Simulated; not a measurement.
## WH$_{5}$ClO$_{4}$: molecular dynamics (part 1 of 5)

- system: WH$_{5}$ClO$_{4}$
- method: RKS B3LYP-D4/def2-SVP

It belongs to a series of runs on one base structure; here: dynamics from the last frame of an earlier run. Figures and captions count atoms from 1; the log counts them from 0 in places.

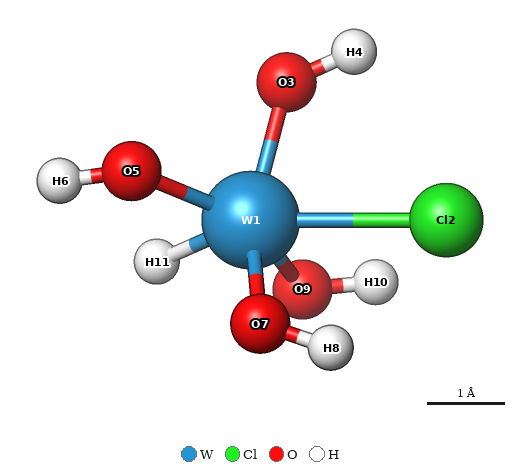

**Figure 1.** The starting structure (ball-and-stick view, seen at a tilt; atoms are numbered from 1 in the order of the input). Sticks mark near contacts.

**Key numbers**

- outcome: finished
- mean temperature over the second half: 228 K
- trajectory: 150 steps, 150 fs
- ensemble: nvt_nose_hoover
- temperature in the input: 300.0 K
- time step: 1.0 fs
- potential energy (last step): −22613.2133 eV
- mean-field energy (last step): −22612.7279 eV
- largest force (length of the vector) (last step): 1.607 eV/Å
- hardware: 4 threads of Intel Xeon (Granite Rapids), 32 GiB of memory available, shared host
- wall time: 4.1 min (CPU time 15 min)
- peak memory: 0.37 GiB

**Remarks**

So short a trajectory is not equilibrated.

**Input**
```yaml
crystal:
  periodic: [false, false, false]
  atoms:
    - { symbol: W, position_ang: [-0.091346, -0.006734, -0.096892] }
    - { symbol: Cl, position_ang: [0.205278, -1.010856, 2.276929] }
    - { symbol: O, position_ang: [1.79787, 0.152033, 0.128841] }
    - { symbol: H, position_ang: [2.313554, -0.129299, 0.890351] }
    - { symbol: O, position_ang: [-0.142746, 1.723064, -0.824626] }
    - { symbol: H, position_ang: [-0.381484, 2.070509, -1.683298] }
    - { symbol: O, position_ang: [-1.776205, 0.296531, 0.663108] }
    - { symbol: H, position_ang: [-1.934373, -0.229905, 1.472055] }
    - { symbol: O, position_ang: [-0.190594, -1.866172, -0.491498] }
    - { symbol: H, position_ang: [0.116518, -2.410483, 0.233778] }
    - { symbol: H, position_ang: [-0.432747, -0.301349, -1.709484] }
basis:
  gaussian: { orbitals: def2-SVP }
hamiltonian:
  xc: b3lyp
  dispersion: d4
md:
  timestep: 1.0
  n_steps: 150
  ensemble: nvt_nose_hoover
  temperature: 300.0
  initial_velocities: maxwell_boltzmann
  seed: 876390
  nose_hoover: { tau: 100.0, chain_length: 3 }
```

Command:
```bash
dft run input.yaml --threads 4 --pin off --max-ram 5120MiB --backend cpu --events-out ev --progress --plain --runs-dir out
```

**What the program printed**
```
Engine: dft, x86_64-unknown-linux-gnu
Functional definition: B3LYP
  parameter a0 = 0.2
  parameter ax = 0.72
  parameter ac = 0.81
  exchange = (1 - a0 - ax)*slater_x + ax*b88_x + a0*exact_x
  correlation = (1 - ac)*vwn_rpa_c + ac*lyp_c
1364 factors; integrals over basis functions are off by at most 3.7e-4 eV
mean field evaluation 1: about -22592.4185 eV, gradient 1.1e2 eV
mean field evaluation 2: about -22442.5414 eV, gradient 2.8e2 eV
mean field evaluation 4: about -22612.0315 eV, gradient 1.9e1 eV
mean field evaluation 8: about -22612.7762 eV, gradient 6.2e-1 eV
mean field evaluation 16: about -22612.8458 eV, gradient 1.1e-3 eV
mean field -22612.84581057 eV, -831.0067560011 hartree, gradient 6.8e-5 eV, S^2 0.000000; 0 other end points of the search recorded, 0 dependent functions left out
the calculation of the forces begins
reference -22612.84613265 eV, -831.0067678373 hartree; 34, 34 occupied and 97, 97 virtual orbitals, 1364 factors
md step     0: t =     0.00 fs  T =   300.0 K  F+E_penalty+E_count = -22613.32645205 eV  E_kin = 0.349002 eV  conserved = -22612.97745005 eV  (33 SCF iters)
these checks for a lower state are left out or cut short: starts, cluster_reference, orbital_swaps, neighbouring_geometries, increment
1364 factors; integrals over basis functions are off by at most 3.7e-4 eV
mean field -22612.85951674 eV, -831.0072596934 hartree, gradient 1.7e-5 eV, S^2 0.000000; 0 other end points of the search recorded, 0 dependent functions left out
the calculation of the forces begins
reference -22612.85983907 eV, -831.0072715388 hartree; 34, 34 occupied and 97, 97 virtual orbitals, 1364 factors
md step     1: t =     1.00 fs  T =   311.1 K  F+E_penalty+E_count = -22613.34002055 eV  E_kin = 0.361912 eV  conserved = -22612.97810814 eV  (35 SCF iters, 19 dispersion substeps)
[... from here on the SCF iterations and repeated set-up lines of each step are left out, up to the last step ...]
md step     2: t =     2.00 fs  T =   303.5 K  F+E_penalty+E_count = -22613.32893298 eV  E_kin = 0.353019 eV  conserved = -22612.97591111 eV  (36 SCF iters, 19 dispersion substeps)
md step     3: t =     3.00 fs  T =   300.2 K  F+E_penalty+E_count = -22613.32420206 eV  E_kin = 0.349282 eV  conserved = -22612.97491355 eV  (36 SCF iters, 19 dispersion substeps)
md step     4: t =     4.00 fs  T =   313.3 K  F+E_penalty+E_count = -22613.34111091 eV  E_kin = 0.364532 eV  conserved = -22612.97656875 eV  (36 SCF iters, 19 dispersion substeps)
md step     5: t =     5.00 fs  T =   325.1 K  F+E_penalty+E_count = -22613.35647273 eV  E_kin = 0.378258 eV  conserved = -22612.97819730 eV  (35 SCF iters, 19 dispersion substeps)
md step     6: t =     6.00 fs  T =   318.1 K  F+E_penalty+E_count = -22613.34723540 eV  E_kin = 0.370098 eV  conserved = -22612.97710687 eV  (35 SCF iters, 19 dispersion substeps)
md step     7: t =     7.00 fs  T =   303.9 K  F+E_penalty+E_count = -22613.32863491 eV  E_kin = 0.353507 eV  conserved = -22612.97508098 eV  (35 SCF iters, 19 dispersion substeps)
md step     8: t =     8.00 fs  T =   302.2 K  F+E_penalty+E_count = -22613.32754274 eV  E_kin = 0.351519 eV  conserved = -22612.97595846 eV  (34 SCF iters, 19 dispersion substeps)
md step     9: t =     9.00 fs  T =   303.7 K  F+E_penalty+E_count = -22613.33135087 eV  E_kin = 0.353270 eV  conserved = -22612.97799758 eV  (36 SCF iters, 19 dispersion substeps)
md step    10: t =    10.00 fs  T =   287.2 K  F+E_penalty+E_count = -22613.31166810 eV  E_kin = 0.334133 eV  conserved = -22612.97743394 eV  (35 SCF iters, 19 dispersion substeps)
md step    11: t =    11.00 fs  T =   258.9 K  F+E_penalty+E_count = -22613.27663366 eV  E_kin = 0.301204 eV  conserved = -22612.97531433 eV  (36 SCF iters, 19 dispersion substeps)
md step    12: t =    12.00 fs  T =   241.6 K  F+E_penalty+E_count = -22613.25647051 eV  E_kin = 0.281088 eV  conserved = -22612.97526202 eV  (36 SCF iters, 19 dispersion substeps)
md step    13: t =    13.00 fs  T =   237.1 K  F+E_penalty+E_count = -22613.25291827 eV  E_kin = 0.275802 eV  conserved = -22612.97700214 eV  (36 SCF iters, 19 dispersion substeps)
md step    14: t =    14.00 fs  T =   227.1 K  F+E_penalty+E_count = -22613.24169737 eV  E_kin = 0.264152 eV  conserved = -22612.97744799 eV  (37 SCF iters, 19 dispersion substeps)
md step    15: t =    15.00 fs  T =   207.0 K  F+E_penalty+E_count = -22613.21665234 eV  E_kin = 0.240799 eV  conserved = -22612.97578471 eV  (36 SCF iters, 19 dispersion substeps)
md step    16: t =    16.00 fs  T =   193.8 K  F+E_penalty+E_count = -22613.20054377 eV  E_kin = 0.225452 eV  conserved = -22612.97506337 eV  (36 SCF iters, 19 dispersion substeps)
md step    17: t =    17.00 fs  T =   195.2 K  F+E_penalty+E_count = -22613.20341855 eV  E_kin = 0.227036 eV  conserved = -22612.97640946 eV  (37 SCF iters, 19 dispersion substeps)
md step    18: t =    18.00 fs  T =   196.5 K  F+E_penalty+E_count = -22613.20599405 eV  E_kin = 0.228608 eV  conserved = -22612.97748497 eV  (33 SCF iters, 19 dispersion substeps)
md step    19: t =    19.00 fs  T =   186.1 K  F+E_penalty+E_count = -22613.19288546 eV  E_kin = 0.216549 eV  conserved = -22612.97652037 eV  (36 SCF iters, 19 dispersion substeps)
md step    20: t =    20.00 fs  T =   174.2 K  F+E_penalty+E_count = -22613.17763288 eV  E_kin = 0.202671 eV  conserved = -22612.97524259 eV  (36 SCF iters, 19 dispersion substeps)
md step    21: t =    21.00 fs  T =   174.1 K  F+E_penalty+E_count = -22613.17812375 eV  E_kin = 0.202528 eV  conserved = -22612.97598738 eV  (36 SCF iters, 19 dispersion substeps)
md step    22: t =    22.00 fs  T =   178.4 K  F+E_penalty+E_count = -22613.18441142 eV  E_kin = 0.207509 eV  conserved = -22612.97742348 eV  (37 SCF iters, 19 dispersion substeps)
md step    23: t =    23.00 fs  T =   172.0 K  F+E_penalty+E_count = -22613.17655674 eV  E_kin = 0.200068 eV  conserved = -22612.97715555 eV  (37 SCF iters, 19 dispersion substeps)
md step    24: t =    24.00 fs  T =   157.9 K  F+E_penalty+E_count = -22613.15860844 eV  E_kin = 0.183719 eV  conserved = -22612.97571003 eV  (36 SCF iters, 19 dispersion substeps)
md step    25: t =    25.00 fs  T =   151.4 K  F+E_penalty+E_count = -22613.15083223 eV  E_kin = 0.176163 eV  conserved = -22612.97565071 eV  (37 SCF iters, 19 dispersion substeps)
md step    26: t =    26.00 fs  T =   153.7 K  F+E_penalty+E_count = -22613.15450116 eV  E_kin = 0.178807 eV  conserved = -22612.97685399 eV  (37 SCF iters, 19 dispersion substeps)
md step    27: t =    27.00 fs  T =   150.9 K  F+E_penalty+E_count = -22613.15166457 eV  E_kin = 0.175602 eV  conserved = -22612.97741713 eV  (35 SCF iters, 19 dispersion substeps)
md step    28: t =    28.00 fs  T =   137.0 K  F+E_penalty+E_count = -22613.13394822 eV  E_kin = 0.159367 eV  conserved = -22612.97613709 eV  (35 SCF iters, 19 dispersion substeps)
md step    29: t =    29.00 fs  T =   125.1 K  F+E_penalty+E_count = -22613.11879949 eV  E_kin = 0.145559 eV  conserved = -22612.97499652 eV  (35 SCF iters, 19 dispersion substeps)
md step    30: t =    30.00 fs  T =   127.3 K  F+E_penalty+E_count = -22613.12202450 eV  E_kin = 0.148109 eV  conserved = -22612.97588177 eV  (35 SCF iters, 19 dispersion substeps)
md step    31: t =    31.00 fs  T =   134.5 K  F+E_penalty+E_count = -22613.13151222 eV  E_kin = 0.156502 eV  conserved = -22612.97721335 eV  (35 SCF iters, 19 dispersion substeps)
md step    32: t =    32.00 fs  T =   133.1 K  F+E_penalty+E_count = -22613.12900156 eV  E_kin = 0.154796 eV  conserved = -22612.97666884 eV  (36 SCF iters, 19 dispersion substeps)
md step    33: t =    33.00 fs  T =   129.2 K  F+E_penalty+E_count = -22613.12272016 eV  E_kin = 0.150338 eV  conserved = -22612.97511844 eV  (36 SCF iters, 19 dispersion substeps)
md step    34: t =    34.00 fs  T =   139.2 K  F+E_penalty+E_count = -22613.13430485 eV  E_kin = 0.161894 eV  conserved = -22612.97544479 eV  (36 SCF iters, 19 dispersion substeps)
md step    35: t =    35.00 fs  T =   159.3 K  F+E_penalty+E_count = -22613.15916202 eV  E_kin = 0.185274 eV  conserved = -22612.97727219 eV  (37 SCF iters, 19 dispersion substeps)
md step    36: t =    36.00 fs  T =   169.4 K  F+E_penalty+E_count = -22613.17107563 eV  E_kin = 0.197105 eV  conserved = -22612.97776078 eV  (37 SCF iters, 19 dispersion substeps)
md step    37: t =    37.00 fs  T =   164.8 K  F+E_penalty+E_count = -22613.16348108 eV  E_kin = 0.191752 eV  conserved = -22612.97594958 eV  (34 SCF iters, 19 dispersion substeps)
md step    38: t =    38.00 fs  T =   164.7 K  F+E_penalty+E_count = -22613.16181985 eV  E_kin = 0.191574 eV  conserved = -22612.97491011 eV  (35 SCF iters, 19 dispersion substeps)
md step    39: t =    39.00 fs  T =   180.0 K  F+E_penalty+E_count = -22613.18068259 eV  E_kin = 0.209417 eV  conserved = -22612.97641335 eV  (34 SCF iters, 19 dispersion substeps)
md step    40: t =    40.00 fs  T =   194.8 K  F+E_penalty+E_count = -22613.19879872 eV  E_kin = 0.226632 eV  conserved = -22612.97786092 eV  (36 SCF iters, 19 dispersion substeps)
md step    41: t =    41.00 fs  T =   193.7 K  F+E_penalty+E_count = -22613.19567881 eV  E_kin = 0.225302 eV  conserved = -22612.97665468 eV  (35 SCF iters, 19 dispersion substeps)
md step    42: t =    42.00 fs  T =   188.7 K  F+E_penalty+E_count = -22613.18764716 eV  E_kin = 0.219557 eV  conserved = -22612.97495978 eV  (35 SCF iters, 19 dispersion substeps)
md step    43: t =    43.00 fs  T =   197.3 K  F+E_penalty+E_count = -22613.19783404 eV  E_kin = 0.229479 eV  conserved = -22612.97584204 eV  (35 SCF iters, 19 dispersion substeps)
md step    44: t =    44.00 fs  T =   210.8 K  F+E_penalty+E_count = -22613.21457300 eV  E_kin = 0.245257 eV  conserved = -22612.97747473 eV  (35 SCF iters, 19 dispersion substeps)
md step    45: t =    45.00 fs  T =   212.0 K  F+E_penalty+E_count = -22613.21488235 eV  E_kin = 0.246673 eV  conserved = -22612.97708107 eV  (35 SCF iters, 19 dispersion substeps)
md step    46: t =    46.00 fs  T =   205.5 K  F+E_penalty+E_count = -22613.20459785 eV  E_kin = 0.239038 eV  conserved = -22612.97515318 eV  (35 SCF iters, 19 dispersion substeps)
md step    47: t =    47.00 fs  T =   211.2 K  F+E_penalty+E_count = -22613.21037089 eV  E_kin = 0.245681 eV  conserved = -22612.97502124 eV  (35 SCF iters, 19 dispersion substeps)
md step    48: t =    48.00 fs  T =   230.1 K  F+E_penalty+E_count = -22613.23361512 eV  E_kin = 0.267736 eV  conserved = -22612.97701081 eV  (36 SCF iters, 19 dispersion substeps)
md step    49: t =    49.00 fs  T =   241.7 K  F+E_penalty+E_count = -22613.24673700 eV  E_kin = 0.281185 eV  conserved = -22612.97755640 eV  (36 SCF iters, 19 dispersion substeps)
md step    50: t =    50.00 fs  T =   240.7 K  F+E_penalty+E_count = -22613.24272669 eV  E_kin = 0.279997 eV  conserved = -22612.97564077 eV  (36 SCF iters, 19 dispersion substeps)
md step    51: t =    51.00 fs  T =   246.1 K  F+E_penalty+E_count = -22613.24768976 eV  E_kin = 0.286293 eV  conserved = -22612.97523834 eV  (36 SCF iters, 19 dispersion substeps)
md step    52: t =    52.00 fs  T =   262.7 K  F+E_penalty+E_count = -22613.26781035 eV  E_kin = 0.305661 eV  conserved = -22612.97697794 eV  (36 SCF iters, 19 dispersion substeps)
md step    53: t =    53.00 fs  T =   272.9 K  F+E_penalty+E_count = -22613.27910458 eV  E_kin = 0.317427 eV  conserved = -22612.97755782 eV  (34 SCF iters, 19 dispersion substeps)
md step    54: t =    54.00 fs  T =   268.5 K  F+E_penalty+E_count = -22613.27180481 eV  E_kin = 0.312385 eV  conserved = -22612.97637464 eV  (35 SCF iters, 19 dispersion substeps)
md step    55: t =    55.00 fs  T =   262.4 K  F+E_penalty+E_count = -22613.26241311 eV  E_kin = 0.305240 eV  conserved = -22612.97519255 eV  (35 SCF iters, 19 dispersion substeps)
md step    56: t =    56.00 fs  T =   266.3 K  F+E_penalty+E_count = -22613.26686130 eV  E_kin = 0.309847 eV  conserved = -22612.97610653 eV  (36 SCF iters, 19 dispersion substeps)
md step    57: t =    57.00 fs  T =   270.7 K  F+E_penalty+E_count = -22613.27230754 eV  E_kin = 0.314967 eV  conserved = -22612.97753454 eV  (35 SCF iters, 19 dispersion substeps)
md step    58: t =    58.00 fs  T =   262.0 K  F+E_penalty+E_count = -22613.26004544 eV  E_kin = 0.304834 eV  conserved = -22612.97650993 eV  (35 SCF iters, 19 dispersion substeps)
md step    59: t =    59.00 fs  T =   251.5 K  F+E_penalty+E_count = -22613.24506400 eV  E_kin = 0.292587 eV  conserved = -22612.97485269 eV  (36 SCF iters, 19 dispersion substeps)
md step    60: t =    60.00 fs  T =   255.0 K  F+E_penalty+E_count = -22613.24943804 eV  E_kin = 0.296686 eV  conserved = -22612.97620509 eV  (35 SCF iters, 19 dispersion substeps)
md step    61: t =    61.00 fs  T =   260.0 K  F+E_penalty+E_count = -22613.25549858 eV  E_kin = 0.302417 eV  conserved = -22612.97764432 eV  (35 SCF iters, 19 dispersion substeps)
md step    62: t =    62.00 fs  T =   250.4 K  F+E_penalty+E_count = -22613.24231611 eV  E_kin = 0.291299 eV  conserved = -22612.97669226 eV  (34 SCF iters, 19 dispersion substeps)
md step    63: t =    63.00 fs  T =   234.8 K  F+E_penalty+E_count = -22613.22173526 eV  E_kin = 0.273185 eV  conserved = -22612.97529853 eV  (36 SCF iters, 19 dispersion substeps)
md step    64: t =    64.00 fs  T =   228.9 K  F+E_penalty+E_count = -22613.21383039 eV  E_kin = 0.266321 eV  conserved = -22612.97529990 eV  (36 SCF iters, 19 dispersion substeps)
md step    65: t =    65.00 fs  T =   232.1 K  F+E_penalty+E_count = -22613.21793077 eV  E_kin = 0.270021 eV  conserved = -22612.97675413 eV  (36 SCF iters, 19 dispersion substeps)
md step    66: t =    66.00 fs  T =   228.7 K  F+E_penalty+E_count = -22613.21334411 eV  E_kin = 0.266076 eV  conserved = -22612.97718361 eV  (36 SCF iters, 19 dispersion substeps)
md step    67: t =    67.00 fs  T =   215.1 K  F+E_penalty+E_count = -22613.19472359 eV  E_kin = 0.250220 eV  conserved = -22612.97546732 eV  (36 SCF iters, 19 dispersion substeps)
md step    68: t =    68.00 fs  T =   208.7 K  F+E_penalty+E_count = -22613.18570120 eV  E_kin = 0.242842 eV  conserved = -22612.97484444 eV  (37 SCF iters, 19 dispersion substeps)
md step    69: t =    69.00 fs  T =   215.3 K  F+E_penalty+E_count = -22613.19424472 eV  E_kin = 0.250453 eV  conserved = -22612.97681808 eV  (37 SCF iters, 19 dispersion substeps)
md step    70: t =    70.00 fs  T =   215.9 K  F+E_penalty+E_count = -22613.19440526 eV  E_kin = 0.251172 eV  conserved = -22612.97733750 eV  (36 SCF iters, 19 dispersion substeps)
md step    71: t =    71.00 fs  T =   204.1 K  F+E_penalty+E_count = -22613.17813524 eV  E_kin = 0.237451 eV  conserved = -22612.97585808 eV  (36 SCF iters, 19 dispersion substeps)
md step    72: t =    72.00 fs  T =   195.5 K  F+E_penalty+E_count = -22613.16611062 eV  E_kin = 0.227388 eV  conserved = -22612.97493458 eV  (36 SCF iters, 19 dispersion substeps)
md step    73: t =    73.00 fs  T =   200.9 K  F+E_penalty+E_count = -22613.17209165 eV  E_kin = 0.233683 eV  conserved = -22612.97567076 eV  (37 SCF iters, 19 dispersion substeps)
md step    74: t =    74.00 fs  T =   211.8 K  F+E_penalty+E_count = -22613.18504116 eV  E_kin = 0.246408 eV  conserved = -22612.97701056 eV  (36 SCF iters, 19 dispersion substeps)
md step    75: t =    75.00 fs  T =   213.2 K  F+E_penalty+E_count = -22613.18535428 eV  E_kin = 0.248061 eV  conserved = -22612.97684018 eV  (36 SCF iters, 19 dispersion substeps)
md step    76: t =    76.00 fs  T =   207.0 K  F+E_penalty+E_count = -22613.17536578 eV  E_kin = 0.240860 eV  conserved = -22612.97522891 eV  (37 SCF iters, 19 dispersion substeps)
md step    77: t =    77.00 fs  T =   209.0 K  F+E_penalty+E_count = -22613.17655549 eV  E_kin = 0.243138 eV  conserved = -22612.97532493 eV  (34 SCF iters, 19 dispersion substeps)
md step    78: t =    78.00 fs  T =   216.7 K  F+E_penalty+E_count = -22613.18638716 eV  E_kin = 0.252084 eV  conserved = -22612.97744420 eV  (35 SCF iters, 19 dispersion substeps)
md step    79: t =    79.00 fs  T =   209.4 K  F+E_penalty+E_count = -22613.17654100 eV  E_kin = 0.243573 eV  conserved = -22612.97736427 eV  (35 SCF iters, 19 dispersion substeps)
md step    80: t =    80.00 fs  T =   187.5 K  F+E_penalty+E_count = -22613.14788066 eV  E_kin = 0.218102 eV  conserved = -22612.97536333 eV  (36 SCF iters, 19 dispersion substeps)
md step    81: t =    81.00 fs  T =   172.6 K  F+E_penalty+E_count = -22613.12890579 eV  E_kin = 0.200823 eV  conserved = -22612.97476683 eV  (36 SCF iters, 19 dispersion substeps)
md step    82: t =    82.00 fs  T =   172.3 K  F+E_penalty+E_count = -22613.12883605 eV  E_kin = 0.200459 eV  conserved = -22612.97613614 eV  (35 SCF iters, 19 dispersion substeps)
md step    83: t =    83.00 fs  T =   171.3 K  F+E_penalty+E_count = -22613.12766613 eV  E_kin = 0.199282 eV  conserved = -22612.97723687 eV  (35 SCF iters, 19 dispersion substeps)
md step    84: t =    84.00 fs  T =   157.0 K  F+E_penalty+E_count = -22613.10896845 eV  E_kin = 0.182657 eV  conserved = -22612.97623025 eV  (36 SCF iters, 19 dispersion substeps)
md step    85: t =    85.00 fs  T =   141.0 K  F+E_penalty+E_count = -22613.08745097 eV  E_kin = 0.164089 eV  conserved = -22612.97426934 eV  (37 SCF iters, 19 dispersion substeps)
md step    86: t =    86.00 fs  T =   142.9 K  F+E_penalty+E_count = -22613.08955626 eV  E_kin = 0.166257 eV  conserved = -22612.97517089 eV  (35 SCF iters, 19 dispersion substeps)
md step    87: t =    87.00 fs  T =   152.3 K  F+E_penalty+E_count = -22613.10203971 eV  E_kin = 0.177190 eV  conserved = -22612.97774519 eV  (36 SCF iters, 19 dispersion substeps)
md step    88: t =    88.00 fs  T =   144.4 K  F+E_penalty+E_count = -22613.09081029 eV  E_kin = 0.168012 eV  conserved = -22612.97674484 eV  (36 SCF iters, 19 dispersion substeps)
```
